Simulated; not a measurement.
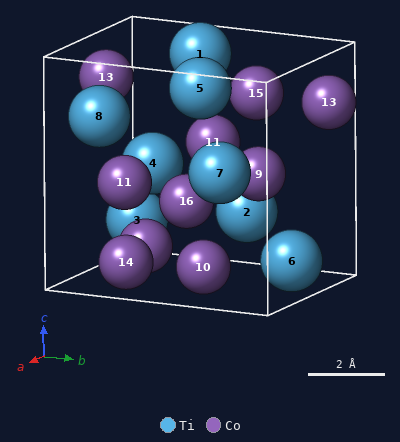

*The structure (spheres-only view of the cell of the calculation, seen slightly off an axis; atoms are numbered from 1 in the order of the input).*

# Single-point calculation, with input and output: TiCo (part 1 of 2)

TiCo (disordered cell, 16 atoms in the cell), computed with DFT PBE, scalar-relativistic, plane waves, PAW, no spin polarisation.

It belongs to a series of runs on one base structure; here: last frame at 2000 K on a finer mesh. Figures and captions count atoms from 1; the log counts them from 0 in places.

### Input file
```yaml
crystal:
  lattice:
    - [6.211936, -0.023787, 0.057159]
    - [-0.023787, 6.330915, -0.123412]
    - [0.057159, -0.123412, 6.282785]
  atoms:
    - { symbol: Ti, position: [0.1134352145, 0.3509303003, 0.8993270161] }
    - { symbol: Ti, position: [0.2825003973, 0.6224807617, 0.2806436917] }
    - { symbol: Ti, position: [0.0691385203, 0.0432548162, 0.1449999082] }
    - { symbol: Ti, position: [0.3346532996, 0.2205991081, 0.4523793834] }
    - { symbol: Ti, position: [0.6661969357, 0.5703769481, 0.8705823731] }
    - { symbol: Ti, position: [0.5569828961, 0.9314547063, 0.1508864376] }
    - { symbol: Ti, position: [0.9267638256, 0.7579789942, 0.5735970928] }
    - { symbol: Ti, position: [0.7416367671, 0.1458713426, 0.7164372636] }
    - { symbol: Co, position: [0.5457371734, 0.7809243172, 0.5058341597] }
    - { symbol: Co, position: [0.9202689981, 0.6801156194, 0.1595143915] }
    - { symbol: Co, position: [0.962501632, 0.3445167173, 0.4930207182] }
    - { symbol: Co, position: [0.4393424147, 0.2279642756, 0.116178968] }
    - { symbol: Co, position: [0.3177657513, 0.0084099284, 0.7974335416] }
    - { symbol: Co, position: [0.8677397919, 0.3110977448, 0.130602023] }
    - { symbol: Co, position: [0.2942199239, 0.6740409248, 0.7973373669] }
    - { symbol: Co, position: [0.6066597445, 0.4812243625, 0.3654263924] }
basis:
  ecutwfc: 420
kpoints:
  mp_grid: { grid: [4, 4, 4] }
hamiltonian:
  xc: pbe
scf:
  occupations: { method: fermi_dirac, width: 0.1723 }
output:
  forces: true
  stress: true
  eigenvalues: true
  populations: true
  write_density: true
  write_potential: true
  elf: true
  volumetric_format: npy
```

Command:
```bash
dft run input.yaml --threads 2 --pin off --max-ram 5120MiB --backend cpu --events-out ev --progress --plain --runs-dir out
```

### What the program printed
```
band count auto-derived: 144 (N_el = 232.0; filled up to band 116; 140 by the electrons, moments and atoms)
Engine: dft, aarch64-unknown-linux-gnu
Pseudopotentials: kind: paw
Pseudopotential: Ti, paw, valence charge 12, recommended cutoff 420 eV (normal), Ti.paw
Pseudopotential: Co, paw, valence charge 17, recommended cutoff 420 eV (normal), Co.paw
Functional definition: PBE
  parameter kappa = 0.804
  parameter beta = 0.06672455060314922
  exchange = pbe_x(kappa = kappa, mu = beta*pi^2/3)
  correlation = pbe_c(beta = beta)
Crystal: 16 atoms, lattice volume = 246.966 Å³
Basis set: ecut = 420 eV, 4837 PW (Γ), exchange–correlation on 90×90×90 points (8 copies of the dense FFT grid, shifted against one another)
Bands: 144, of which v1, the nominal top of the filled ones, is band 116 counted from 1 (115 counted from 0)
Symmetry: 1 space group operations
Space group: P1 (ITA 1), of the structure as read, at distance tolerance 6.3e-5 Å
k-points: 36 of 64 (time reversal used)
Non-local potential: Ti, projectors of the file, l = 0: 3, l = 1: 2, l = 2: 3, l = 3: 1
Non-local potential: Co, projectors of the file, l = 0: 3, l = 1: 2, l = 2: 3, l = 3: 1
PAW form: soft (Blöchl's): semilocal exchange-correlation on the pseudo side does not see the compensation charge
PAW one-centre angular grid: Ti, 590 points (default); XC on 64 Gauss nodes
PAW one-centre angular grid: Co, 590 points (default); XC on 64 Gauss nodes
Initial density: superposition of atomic densities (neutral atoms: chi_scale 0, normalization atom), corrected by the library's trained network
Initial wavefunctions: pseudopotential atomic-orbital guess
Functional: x = pbe(κ = 0.804, μ = 0.2195149727645171), c = pbe(β = 0.06672455060314922)
SCF iter   1: F=—  HF=-61004.043139 eV  |F-HF|=—  |Δ(HF+E_count)|=         —  Δρ=1.09e-2  dr2=3.18e-1  ethr=1.77e-3  ⟨swp⟩=4.5  Hψ=16445  notcnv=0
preconditioner: auto → Kerker (q_TF=auto, 2.700 Å⁻¹)  [metal: Δε(μ)=0.002 eV  Ē_g=3.357 eV  σ=0.172 eV  W_gap=0.00  n_scr=80 (ndim 8)  ℏωp=24.1 eV  f_vac=0.000  D(μ)=21.31/eV (n_scr^D=250)]
SCF iter   2: F=—  HF=-61004.023338 eV  |F-HF|=—  |Δ(HF+E_count)|=   1.98e-2  Δρ=4.30e-3  dr2=6.80e-2  ethr=1.37e-4  ⟨swp⟩=1.0  Hψ=5976  notcnv=0
SCF iter   3: F=—  HF=-61004.018969 eV  |F-HF|=—  |Δ(HF+E_count)|=   4.37e-3  Δρ=1.15e-3  dr2=4.87e-3  ethr=2.93e-5  ⟨swp⟩=1.0  Hψ=5184  notcnv=0
SCF iter   4: F=—  HF=-61004.018763 eV  |F-HF|=—  |Δ(HF+E_count)|=   2.06e-4  Δρ=4.15e-4  dr2=4.02e-4  ethr=2.10e-6  ⟨swp⟩=2.3  Hψ=7107  notcnv=0
SCF iter   5: F=—  HF=-61004.018743 eV  |F-HF|=—  |Δ(HF+E_count)|=   1.99e-5  Δρ=1.77e-4  dr2=6.43e-5  ethr=1.73e-7  ⟨swp⟩=2.0  Hψ=6929  notcnv=0
SCF iter   6: F=—  HF=-61004.018453 eV  |F-HF|=—  |Δ(HF+E_count)|=   2.90e-4  Δρ=7.27e-5  dr2=1.11e-5  ethr=2.77e-8  ⟨swp⟩=2.0  Hψ=7127  notcnv=0
SCF iter   7: F=—  HF=-61004.018453 eV  |F-HF|=—  |Δ(HF+E_count)|=   4.16e-7  Δρ=2.53e-5  dr2=1.76e-6  ethr=4.77e-9  ⟨swp⟩=1.2  Hψ=5887  notcnv=0
SCF iter   8: F=—  HF=-61004.018453 eV  |F-HF|=—  |Δ(HF+E_count)|=   1.39e-7  Δρ=1.25e-5  dr2=2.83e-7  ethr=7.60e-10  ⟨swp⟩=2.5  Hψ=8750  notcnv=0
SCF iter   9: F=-61004.018452 eV  HF=-61004.018452 eV  |F-HF|=2.65e-8  |Δ(HF+E_count)|=   2.12e-8  Δρ=4.22e-6  dr2=3.95e-8  ethr=4.31e-11  ⟨swp⟩=8.5  Hψ=33485  notcnv=0
SCF 1 converged in 9 iterations: F = -61004.018452 eV  dr2 = 3.95e-8
  greatest PAW one-centre occupation: 1.000 electrons in one spin orbital (limit 2), on the Co atom at site 11 (counted from 0), in its partial waves of l = 1
```

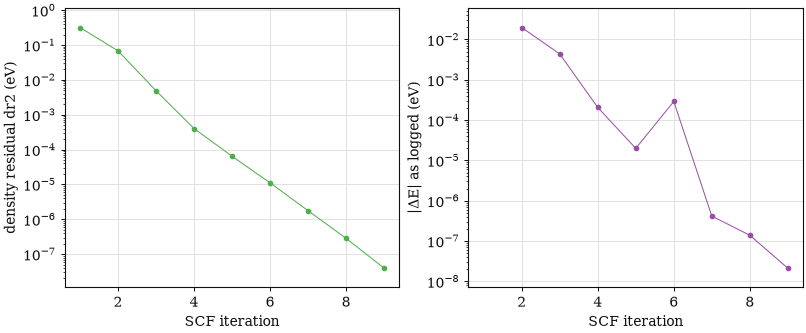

*Convergence of the self-consistent field: density residual dr2 and size of the energy change against the SCF iteration.*

The residual falls at every step.

```
SCF converged after 9 iterations
Free energy (F): -61004.018452 eV
Harris-Foulkes:  -61004.018452 eV  (|F-HF|=2.65e-8)
Internal energy: -61001.905198 eV  (E = F + TS)
E sigma→0 (E₀):  -61002.961825 eV
Entropy (-TS):   -2.113255 eV (-132.078 meV/atom)
Fermi energy:    13.711430 eV
--- Per-component energies (eV) ---
  E_band       = -3837.489928
  E_kinetic    = 5835.729813
  E_local      = -36858.272784  (includes V_loc(G=0)·N_el)
  E_nonlocal   = 3711.270176
  E_hartree    = 15704.770687
  E_xc         = -2050.031112
  E_vxc        = -2614.527175  (∫ρ·V_xc dr)
  E_paw        = -20523.450375  (= ΣΔE_a)
  E_vpaw       = -5321.243348  (= ΣTr[D̂ρ^β])
  E_aug_tail   = 0.001630  (compensation charges beyond the density's cutoff)
  E_ewald      = -26821.923233
  E_smearing   = -2.113255  (= −TS)
  E_closure    = -0.000000  (closes the sum)
  Σ components = -61004.018452   (vs F -61004.018452, Δ=0.00e0)
--- Forces (eV/Å), atoms counted from 1 ---
  atom   1  Ti     1.44745035     1.71912741    -2.31925519
  atom   2  Ti    -1.23901083    -0.52293556    -0.64051539
  atom   3  Ti    -0.03738164    -2.66646832     0.31622803
  atom   4  Ti    -0.14224754    -0.61936425     2.66798154
  atom   5  Ti    -0.78185847    -0.71390345     0.01287443
  atom   6  Ti     1.72334796    -1.01050359    -0.18960767
  atom   7  Ti     0.91298770    -0.07716250    -0.61710075
  atom   8  Ti    -0.83803065    -0.36590442     0.34791826
  atom   9  Co    -0.22055750     2.54676484     1.94941714
  atom  10  Co    -0.29114196     0.30814636     0.22391373
  atom  11  Co     0.23247986     0.75742477     0.28486474
  atom  12  Co     0.56199282     2.03874745    -2.12349852
  atom  13  Co     0.46715191     1.17609921    -0.14441060
  atom  14  Co    -2.85332618    -0.19680485     0.09060736
  atom  15  Co    -0.26830679    -1.01379540     0.28018470
  atom  16  Co     1.32645010    -1.35942181    -0.13963013
  max |Σ_I F_I| component: 4.59e-5 eV/Å
--- Stress (GPa, compression-positive) ---
       -3.762420      -1.020664      -1.319744
       -1.020665       3.434822      -0.732537
       -1.319744      -0.732537      -7.788003
  P = ⅓ Tr σ = -2.7052 GPa (-27.052 kbar)
--- Band table (eV; the first three rows and the last of 36) ---
  k-point 0: bands = ["-81.3339", "-81.2900", "-81.1956", "-81.1140", "-80.9648", "-80.8760", "-80.8722", "-80.8714", "-44.9068", "-44.8098", "-44.7535", "-44.6659", "-44.6479", "-44.5742", "-44.5498", "-44.5045", "-44.4786", "-44.4503", "-44.4091", "-44.3065", "-44.2658", "-44.2498", "-44.2236", "-44.2155", "-44.1917", "-44.1807", "-44.1608", "-44.1527", "-44.1318", "-44.1122", "-44.1031", "-44.0496", "-43.3290", "-43.2909", "-43.2671", "-43.1337", "-43.0745", "-43.0038", "-42.9696", "-42.8553", "-19.7222", "-19.7019", "-19.6704", "-19.6145", "-19.5957", "-19.5851", "-19.5786", "-19.5600", "-19.5357", "-19.5100", "-19.4737", "-19.4452", "-19.4260", "-19.4227", "-19.3850", "-19.3660", "-19.3161", "-19.2760", "-19.2676", "-19.2097", "-19.1789", "-19.1730", "-19.1388", "-18.9858", "6.8280", "9.5074", "9.8188", "9.9678", "10.0065", "10.2098", "10.2484", "10.3682", "10.4534", "10.5716", "10.5903", "10.6564", "10.7585", "10.9165", "10.9725", "11.0693", "11.1515", "11.1790", "11.2385", "11.3535", "11.3870", "11.4102", "11.4700", "11.5826", "11.6233", "11.7383", "11.7482", "11.8712", "11.8877", "11.9558", "12.0506", "12.1253", "12.2090", "12.2747", "12.2979", "12.3514", "12.4100", "12.4914", "12.6160", "12.6854", "12.7214", "12.7681", "12.9056", "12.9371", "13.0844", "13.1554", "13.2716", "13.3350", "13.3527", "13.4734", "13.5666", "13.6262", "13.7108", "13.7882", "13.8421", "14.0571", "14.0848", "14.2457", "14.3420", "14.4259", "14.5606", "14.5770", "14.6518", "14.7518", "14.8684", "14.9464", "15.0684", "15.1551", "15.3382", "15.3880", "15.4651", "15.5817", "15.6009", "15.7082", "15.7713", "15.8968", "15.9779", "16.0460", "16.0978", "16.1470"]
  k-point 1: bands = ["-81.3339", "-81.2900", "-81.1956", "-81.1140", "-80.9648", "-80.8760", "-80.8722", "-80.8714", "-44.9067", "-44.8098", "-44.7534", "-44.6657", "-44.6483", "-44.5740", "-44.5500", "-44.5045", "-44.4786", "-44.4501", "-44.4093", "-44.3063", "-44.2658", "-44.2495", "-44.2239", "-44.2155", "-44.1917", "-44.1813", "-44.1610", "-44.1527", "-44.1318", "-44.1122", "-44.1031", "-44.0496", "-43.3282", "-43.2903", "-43.2684", "-43.1336", "-43.0745", "-43.0027", "-42.9708", "-42.8550", "-19.7223", "-19.7055", "-19.6688", "-19.6231", "-19.5972", "-19.5862", "-19.5769", "-19.5567", "-19.5327", "-19.5004", "-19.4660", "-19.4450", "-19.4279", "-19.4222", "-19.3952", "-19.3637", "-19.3168", "-19.2788", "-19.2641", "-19.2105", "-19.1863", "-19.1731", "-19.1337", "-18.9859", "7.0809", "8.8918", "9.8901", "9.9792", "10.0996", "10.2204", "10.3182", "10.3669", "10.4381", "10.5743", "10.6083", "10.7398", "10.7947", "10.8876", "10.9674", "11.0941", "11.1438", "11.1665", "11.2241", "11.2682", "11.3759", "11.4394", "11.5157", "11.5606", "11.6161", "11.7077", "11.7750", "11.8073", "11.9370", "11.9906", "12.0471", "12.1325", "12.2022", "12.2805", "12.2968", "12.3624", "12.4673", "12.5005", "12.5340", "12.6365", "12.7324", "12.8052", "12.9201", "13.0027", "13.0624", "13.1279", "13.1890", "13.3051", "13.3420", "13.4636", "13.5175", "13.6172", "13.6677", "13.7393", "13.9009", "13.9983", "14.0890", "14.2586", "14.3190", "14.3835", "14.5453", "14.6207", "14.6754", "14.7665", "14.8790", "14.9868", "15.0874", "15.2241", "15.2534", "15.3610", "15.4453", "15.5397", "15.6333", "15.7259", "15.7614", "15.8336", "15.9631", "15.9912", "16.0879", "16.1460"]
```

Time and hardware: the PBE single point behind this (16 atoms in its input) took 3.7 min of wall time on 2 threads of Arm Neoverse N1, with a peak memory of 1.2 GiB. The host was shared, so the time is rough. The program was a development build.
